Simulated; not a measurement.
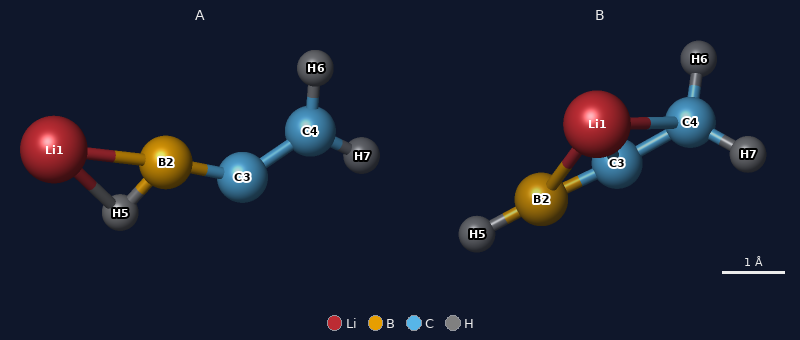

Two geometries of C2H3BLi (multiplicity 2), drawn at one scale. One is the start of a relaxation, the other its converged end. The picture is a ball-and-stick view, seen at a tilt.

Level of theory: UKS PBE-D4/def2-SVP. (force threshold 0.03 eV/Å; at most 250 steps)

Which geometry has the lower energy?

Structure B is the relaxed one. Li1 moves most after the best rigid fit: 2.38 Å. Largest moves by element: Li 2.38 Å, H 1.17 Å, B 0.98 Å, C 0.49 Å. Among the contacts that change: Li1–C4 4.643 → 2.280 Å, Li1–C3 3.547 → 1.956 Å, Li1–H5 1.980 → 3.192 Å, Li1–B2 2.087 → 2.290 Å. New bonds form: Li1–C3 (3.55 → 1.96 Å), Li1–C4 (4.64 → 2.28 Å). Among the angles between lasting bonds that change: Li1–B2–C3 176.0° → 58.3°, C3–B2–H5 107.7° → 171.8°, Li1–B2–H5 68.5° → 129.9°. After 20 accepted moves (22 points after the start) the energy has fallen by 48.4 kcal/mol. The largest force component goes from 2.7 to 0.015 eV/Å. The line search rejected the trial steps at points 4, 20 of the run, counted from 0. The run took 40 s on 2 threads of Intel Xeon Platinum 8223CL @ 3.00GHz, with other jobs on the host.
